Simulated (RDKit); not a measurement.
## CH$_{6}$BClGe: geometry relaxation

System: CH$_{6}$BClGe, SMILES [CH3][GeH2][BH]Cl.
Method: UFF (RDKit 2026.09.1).

The geometry comes from this level: GFN2-xTB.

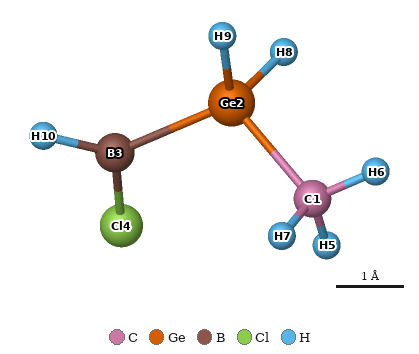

The structure as given in the input (ball-and-stick view, seen at a tilt; atoms are numbered from 1 in the order of the input). Sticks mark near contacts.

**The input (run.py)**
```python
import json
import numpy as np
from rdkit import Chem
from rdkit.Chem import AllChem

m = Chem.MolFromMolFile("mol.sdf", removeHs=False)
symbols = [a.GetSymbol() for a in m.GetAtoms()]
start = m.GetConformer().GetPositions().copy()

ff = AllChem.UFFGetMoleculeForceField(m)
e0 = ff.CalcEnergy()
print(f"start   E = {e0:.5f} kcal/mol")
path, flag, n = [], 1, 0
while flag and n < 2000:
    flag = ff.Minimize(maxIts=20, forceTol=0.0001)
    n += 20
    path.append((n, ff.CalcEnergy(), m.GetConformer().GetPositions().tolist()))
    print(f"{n:5d}   E = {path[-1][1]:.5f} kcal/mol")
print("converged" if flag == 0 else "iteration limit reached")
final = m.GetConformer().GetPositions()
for a, p in zip(symbols, final):
    print(f"{a:<2} {p[0]:11.5f} {p[1]:11.5f} {p[2]:11.5f}")
print(f"energy gained {e0 - path[-1][1]:.4f} kcal/mol")
json.dump(dict(symbols=symbols, start=start.tolist(), start_energy=e0, energy=path[-1][1], final=final.tolist(), path=path, success=flag == 0), open("results.json", "w"))
```

**File mol.sdf**
```

     RDKit          3D

 10  9  0  0  0  0  0  0  0  0999 V2000
   -1.2470    0.8422   -0.1626 C   0  0  0  0  0  0  0  0  0  0  0  0
   -0.0627   -0.5828    0.5249 Ge  0  0  0  0  0  4  0  0  0  0  0  0
    1.8240   -0.4196   -0.2013 B   0  0  0  0  0  0  0  0  0  0  0  0
    2.0126   -0.4623   -1.8705 Cl  0  0  0  0  0  0  0  0  0  0  0  0
   -1.2737    0.8118   -1.2495 H   0  0  0  0  0  0  0  0  0  0  0  0
   -2.2620    0.7267    0.2062 H   0  0  0  0  0  0  0  0  0  0  0  0
   -0.8847    1.8218    0.1386 H   0  0  0  0  0  0  0  0  0  0  0  0
   -0.7199   -1.8814    0.1410 H   0  0  0  0  0  0  0  0  0  0  0  0
   -0.1775   -0.5796    2.0257 H   0  0  0  0  0  0  0  0  0  0  0  0
    2.7908   -0.2769    0.4475 H   0  0  0  0  0  0  0  0  0  0  0  0
  2  1  1  0
  3  2  1  0
  4  3  1  0
  5  1  1  0
  6  1  1  0
  7  1  1  0
  8  2  1  0
  9  2  1  0
 10  3  1  0
M  END
$$$$
```

Run on 1 thread of Arm Neoverse V1, 24 GiB of memory available, shared host.

Launched with:
```bash
python run.py
```

**Log**
```
start   E = 7.74800 kcal/mol
   20   E = -0.90503 kcal/mol
   40   E = -0.92025 kcal/mol
   60   E = -0.92031 kcal/mol
   80   E = -0.92032 kcal/mol
  100   E = -0.92032 kcal/mol
converged
C     -1.22747     0.83807    -0.17748
Ge    -0.12398    -0.59587     0.53377
B      1.75541    -0.40307    -0.17349
Cl     2.06109    -0.43703    -1.99013
H     -1.23812     0.78076    -1.28532
H     -2.26208     0.73400     0.20877
H     -0.81065     1.81634     0.13852
H     -0.70467    -1.96194     0.08824
H     -0.10587    -0.51611     2.08141
H      2.65623    -0.25525     0.57571
energy gained 8.6683 kcal/mol
```

**Trajectory as extended XYZ (Å, eV, eV/Å), 5 frames, from step=20 to step=100**
```
10
Properties=species:S:1:pos:R:3 step=20 energy=-0.03925
C    -1.2326    0.8397   -0.1736
Ge   -0.1239   -0.5982    0.5290
B     1.7581   -0.3960   -0.1745
Cl    2.0684   -0.4621   -1.9875
H    -1.2406    0.7940   -1.2813
H    -2.2698    0.7345    0.2077
H    -0.8192    1.8187    0.1447
H    -0.6993   -1.9645    0.0814
H    -0.1008   -0.5156    2.0775
H     2.6596   -0.2505    0.5767
10
Properties=species:S:1:pos:R:3 step=40 energy=-0.03991
C    -1.2275    0.8383   -0.1774
Ge   -0.1238   -0.5955    0.5340
B     1.7553   -0.4027   -0.1738
Cl    2.0605   -0.4397   -1.9905
H    -1.2359    0.7831   -1.2854
H    -2.2626    0.7322    0.2067
H    -0.8127    1.8166    0.1412
H    -0.7044   -1.9618    0.0886
H    -0.1054   -0.5158    2.0817
H     2.6564   -0.2548    0.5750
10
Properties=species:S:1:pos:R:3 step=60 energy=-0.03991
C    -1.2275    0.8381   -0.1775
Ge   -0.1240   -0.5958    0.5338
B     1.7554   -0.4032   -0.1736
Cl    2.0609   -0.4370   -1.9902
H    -1.2376    0.7810   -1.2853
H    -2.2622    0.7337    0.2083
H    -0.8109    1.8163    0.1389
H    -0.7047   -1.9619    0.0885
H    -0.1057   -0.5159    2.0815
H     2.6563   -0.2554    0.5756
10
Properties=species:S:1:pos:R:3 step=80 energy=-0.03991
C    -1.2275    0.8381   -0.1775
Ge   -0.1240   -0.5959    0.5338
B     1.7554   -0.4031   -0.1735
Cl    2.0611   -0.4370   -1.9901
H    -1.2381    0.7808   -1.2853
H    -2.2621    0.7340    0.2088
H    -0.8106    1.8163    0.1385
H    -0.7047   -1.9619    0.0882
H    -0.1059   -0.5161    2.0814
H     2.6562   -0.2552    0.5757
10
Properties=species:S:1:pos:R:3 step=100 energy=-0.03991
C    -1.2275    0.8381   -0.1775
Ge   -0.1240   -0.5959    0.5338
B     1.7554   -0.4031   -0.1735
Cl    2.0611   -0.4370   -1.9901
H    -1.2381    0.7808   -1.2853
H    -2.2621    0.7340    0.2088
H    -0.8106    1.8163    0.1385
H    -0.7047   -1.9619    0.0882
H    -0.1059   -0.5161    2.0814
H     2.6562   -0.2552    0.5757
```

**Results in brief**

```csv
quantity,value
outcome,converged
total energy,−0.001467 hartree
peak memory,0.075 GiB
```

The RDKit run behind this (10 atoms in its input) needed 0.2 s (wall time) on one thread of Arm Neoverse V1. The machine was shared, so the time is rough.
